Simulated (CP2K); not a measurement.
# PM6 run of SiH4O3 (SMILES O[SiH](O)O)

Aim: the energy change on altering one bond length of SiH4O3 at PM6, from 2 runs. 

Program for the calculation: CP2K 2026.2.

3 further runs of the same task are left out: 1 that didn't finish, 2 set aside as unsound or not needed. Runs told in other sessions of the task aren't counted.

**1. The system as given**

SiH4O3: 8 atoms, total charge 0, spin state singlet. As SMILES, `O[SiH](O)O`. The coordinates come from a PBE0-D4/def2-TZVP relaxation. This is one conformer, not always the lowest.

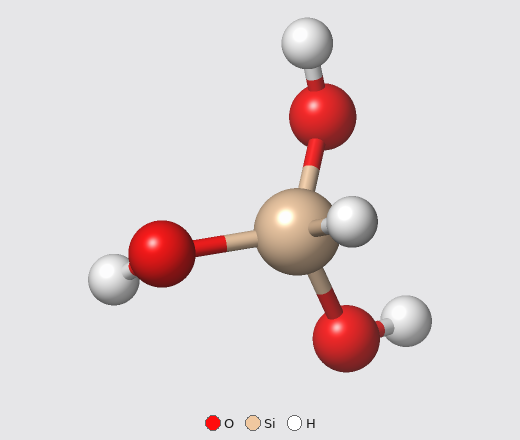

Viewed from a chosen angle; oxygen red, silicon light orange, hydrogen white.

**2. The energy at PM6**

Input file calc.inp:

```
&FORCE_EVAL
 METHOD QUICKSTEP
 &DFT
  CHARGE 0
  MULTIPLICITY 1
  ! Quickstep
  &QS
   METHOD PM6
   EPS_DEFAULT 1.0E-10
   &SE
    &COULOMB
     CUTOFF [angstrom] 50
     RC_RANGE [angstrom] 0
    &END COULOMB
    &EXCHANGE
     CUTOFF [angstrom] 50
     RC_RANGE [angstrom] 0
    &END EXCHANGE
   &END SE
  &END QS
  ! cluster boundary conditions
  &POISSON
   PERIODIC NONE
   POISSON_SOLVER ANALYTIC
  &END POISSON
  &SCF
   SCF_GUESS ATOMIC
   EPS_SCF 1.0E-06
   MAX_SCF 40
   &OT ON
    MINIMIZER DIIS
    PRECONDITIONER FULL_ALL
   &END OT
   &OUTER_SCF
    EPS_SCF 1.0E-06
    MAX_SCF 5
   &END OUTER_SCF
  &END SCF
  &PRINT
   &MOMENTS
    PERIODIC F
    REFERENCE COM
    MAX_MOMENT 1
   &END MOMENTS
   &MO_CUBES
    NLUMO 5
    NHOMO -1
    WRITE_CUBE F
   &END MO_CUBES
   &HIRSHFELD OFF
   &END HIRSHFELD
  &END PRINT
 &END DFT
 &SUBSYS
  &CELL
   ABC [angstrom] 15.1 15.4 14.8
   PERIODIC NONE
  &END CELL
  &COORD
   UNIT bohr
   O      0.1094151     3.0590887    -0.4251884
   Si    -0.3242770     0.1560914     0.5087143
   O      2.2096568    -1.6272432     0.3713312
   O     -2.3636694    -1.2088578    -1.3630595
   H      0.3341036     3.3444373    -2.2005861
   H     -1.2147160     0.3957087     3.1407248
   H      3.5808420    -1.2377706     1.4868365
   H     -2.1575003    -2.9889798    -1.6245975
  &END COORD
  &TOPOLOGY
   &CENTER_COORDINATES
   &END CENTER_COORDINATES
  &END TOPOLOGY
 &END SUBSYS
&END FORCE_EVAL

&GLOBAL
 PROJECT_NAME calc
 RUN_TYPE ENERGY
 PRINT_LEVEL MEDIUM
&END GLOBAL
```

Run with:

```console
$ OMP_NUM_THREADS=1 cp2k.psmp -i calc.inp -o calc.out
```

The log of the run:

```text
CP2K| version string:                                       CP2K version 2026.2
[...]
 GLOBAL| Method name                                                        CP2K
[...]
 GLOBAL| Run type                                                         ENERGY
[...]
                             - Atoms:                                          8
[...]
                             - Spherical basis functions:                     25
[...]
 Number of electrons:                                                         26
[...]
     1 OT DIIS     0.15E+00    0.0     0.45785040       -32.0861528267 -3.21E+01
[...]
    10 OT DIIS     0.15E+00    0.0     0.00000028       -36.9605521151 -1.61E-10
  *** SCF run converged in    10 steps ***
  Core-core repulsion energy [eV]:                           1511.55816932032826
  Core Hamiltonian energy [eV]:                             -1710.92484215700642
  Two-electron integral energy [eV]:                        -1612.76219663680922
  Electronic energy [eV]:                                   -2517.30594047541081
  Total energy [eV]:                                        -1005.74777115508277
  Atomic reference energy [eV]:                               996.28358134569555
  Heat of formation [kcal/mol]:                              -218.24941908140659
[...]
 SE_DIPOLE| Moment [Debye]         -1.66296999       0.89926372       0.43137008
 SE_DIPOLE| Derivative [a.u.]       0.00000000       0.00000000       0.00000000
 *** WARNING in qs_scf_post_se.F:140 :: Printing of MO cube files not ***
 *** implemented for Semi-Empirical method.                           ***
 ENERGY| Total FORCE_EVAL ( QS ) energy [hartree]            -36.960552115130980
[...]
```

It took 0.44 s on 1 thread of Arm Neoverse V2, shared host.

**3. The distorted shape**

Input file job.inp:

```
&GLOBAL
 PROJECT_NAME job
 RUN_TYPE ENERGY
 PRINT_LEVEL MEDIUM
&END GLOBAL

&FORCE_EVAL
 METHOD Quickstep
 &DFT
  CHARGE 0
  MULTIPLICITY 1
  &QS
   METHOD PM6
   EPS_DEFAULT 1.0E-10
   &SE
    &COULOMB
     CUTOFF [angstrom] 50
     RC_RANGE [angstrom] 0
    &END COULOMB
    &EXCHANGE
     CUTOFF [angstrom] 50
     RC_RANGE [angstrom] 0
    &END EXCHANGE
   &END SE
  &END QS
  &POISSON
   PERIODIC NONE
   POISSON_SOLVER ANALYTIC
  &END POISSON
  &SCF
   SCF_GUESS ATOMIC
   EPS_SCF 1.0E-06
   MAX_SCF 40
   &OT ON
    MINIMIZER DIIS
    PRECONDITIONER FULL_ALL
   &END OT
   &OUTER_SCF
    EPS_SCF 1.0E-06
    MAX_SCF 5
   &END OUTER_SCF
  &END SCF
  &PRINT
   &MOMENTS
    PERIODIC F
    REFERENCE COM
    MAX_MOMENT 1
   &END MOMENTS
   &MO_CUBES
    NLUMO 5
    NHOMO -1
    WRITE_CUBE F
   &END MO_CUBES
   &HIRSHFELD OFF
   &END HIRSHFELD
  &END PRINT
 &END DFT
 &SUBSYS
  &CELL
   ABC [angstrom] 15.3 15.4 14.8
   PERIODIC NONE
  &END CELL
  &COORD
   UNIT bohr
   O     -0.0962664     3.0006659    -0.5925180
   Si    -0.5299586     0.0976686     0.3413847
   O      2.0039752    -1.6856659     0.2040016
   O     -2.5693510    -1.2672806    -1.5303890
   H      0.1284220     3.2860145    -2.3679157
   H     -1.4203975     0.3372859     2.9733952
   H      3.5808420    -1.2377706     1.4868365
   H     -2.3631819    -3.0474026    -1.7919271
  &END COORD
  &TOPOLOGY
   &CENTER_COORDINATES
   &END CENTER_COORDINATES
  &END TOPOLOGY
 &END SUBSYS
&END FORCE_EVAL
```

Run with:

```console
$ OMP_NUM_THREADS=1 cp2k.psmp -i job.inp -o job.out
```

The log of the run:

```text
CP2K| version string:                                       CP2K version 2026.2
[...]
 GLOBAL| Method name                                                        CP2K
[...]
 GLOBAL| Run type                                                         ENERGY
[...]
                             - Atoms:                                          8
[...]
                             - Spherical basis functions:                     25
[...]
 Number of electrons:                                                         26
[...]
     1 OT DIIS     0.15E+00    0.0     0.45608289       -32.1615079442 -3.22E+01
[...]
    10 OT DIIS     0.15E+00    0.0     0.00000023       -36.9536129874 -8.27E-11
  *** SCF run converged in    10 steps ***
  Core-core repulsion energy [eV]:                           1503.18669044019566
  Core Hamiltonian energy [eV]:                             -1710.12394589574092
  Two-electron integral energy [eV]:                        -1597.24338486360398
  Electronic energy [eV]:                                   -2508.74563832754302
  Total energy [eV]:                                        -1005.55894788734736
  Atomic reference energy [eV]:                               996.28358134569555
  Heat of formation [kcal/mol]:                              -213.89505073902302
[...]
 SE_DIPOLE| Moment [Debye]         -2.04835351       0.90822316       0.21039712
 SE_DIPOLE| Derivative [a.u.]       0.00000000       0.00000000       0.00000000
 *** WARNING in qs_scf_post_se.F:140 :: Printing of MO cube files not ***
 *** implemented for Semi-Empirical method.                           ***
 ENERGY| Total FORCE_EVAL ( QS ) energy [hartree]            -36.953612987421387
[...]
```

Wall time 0.44 s (1 thread of Arm Neoverse V2, shared host).

**4. Results**

At PM6:

```
                                                         quantity            value
                                        first shape: total energy     -36.96055 Eh
                                       first shape: dipole moment           1.94 D
                                   first shape: heat of formation  -218.2 kcal/mol
                                    distorted shape: total energy     -36.95361 Eh
                                   distorted shape: dipole moment           2.25 D
                               distorted shape: heat of formation  -213.9 kcal/mol
energy change with the O3–H7 bond stretched from 0.958 to 1.102 Å         0.189 eV
```

In words: With the O3–H7 bond stretched from 0.958 to 1.102 Å the energy rises by 0.19 eV (4.4 kcal/mol). The first shape isn't relaxed at this level, so the change isn't measured from a minimum.
